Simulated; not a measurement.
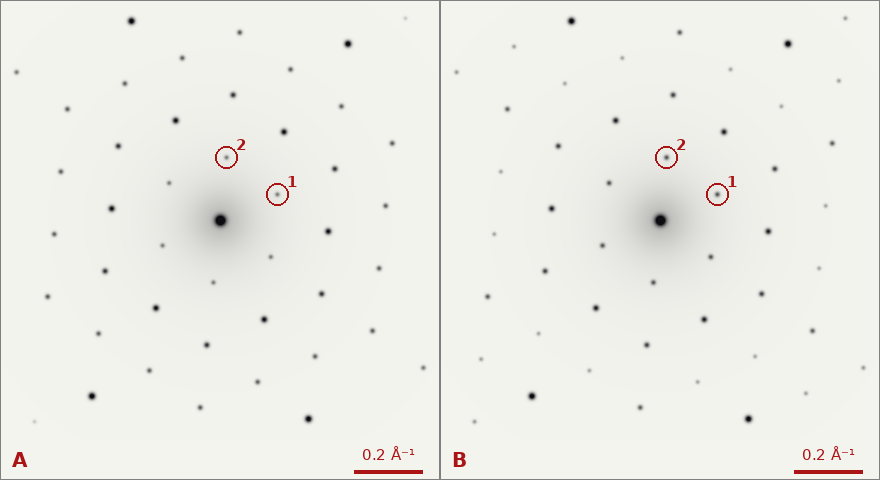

Kinematic electron diffraction patterns (200 kV, B = 0.5 Å², same scale) along [001] of the run's own cell, for the start and the end of one relaxation of K2ZrAl4O6 with DFT, PAW plane waves, pbe. k mesh 6×6×4. The start is a generated model structure, and the relaxation ends in the nearest stationary point of its symmetry, not necessarily the ground state. Spot 1 is -1 0 0 and spot 2 is 0 -1 0 in both.

Start structure:

```
CELL_PARAMETERS angstrom
6.22396 0.00000 0.00000
-3.11198 5.39011 0.00000
0.00000 0.00000 5.36454
ATOMIC_POSITIONS crystal
Zr 0.00000 0.00000 0.00000
Al 0.50000 0.50000 0.00000
Al 0.50000 0.00000 0.00000
Al 0.00000 0.50000 0.00000
O 0.15920 0.84080 0.21640
O 0.15920 0.31840 0.21640
O 0.68160 0.84080 0.21640
O 0.84080 0.15920 0.78360
O 0.31840 0.15920 0.78360
O 0.84080 0.68160 0.78360
K 0.33330 0.66670 0.62590
K 0.66670 0.33330 0.37410
Al 0.00000 0.00000 0.50000
```

> Which pattern belongs to the start structure, and which to the relaxed one?

B is the start: its cell gives d(1) = 5.390 Å, d(2) = 5.390 Å and an angle of 60.0°. The spot positions hardly differ, so the intensities decide: those computed from the start structure match B, and A is the relaxed structure.

> Name reflections whose intensity changes strongly on relaxation.

3 -2 0 goes from 1.4 to 11 % of the strongest spot; 0 1 0 goes from 12 to 4.2 % of the strongest spot.

> What did the relaxation do to the structure and the energy?

The cell was held fixed; with the mean shift removed, the atoms moved by up to 0.69 Å relative to the cell; the space group stayed P-3m1 (No. 164); the free energy fell by 380 meV an atom.

The run behind this (13 atoms in its input) needed 4 min of wall time on 2 threads of Arm Neoverse N1, with a peak memory of 0.58 GiB. Command: `dft run input.yaml --threads 2 --pin off --max-ram 2560MiB --backend cpu --events-out ev --progress --plain --runs-dir out`. The host was shared with other jobs. The program was a development build.
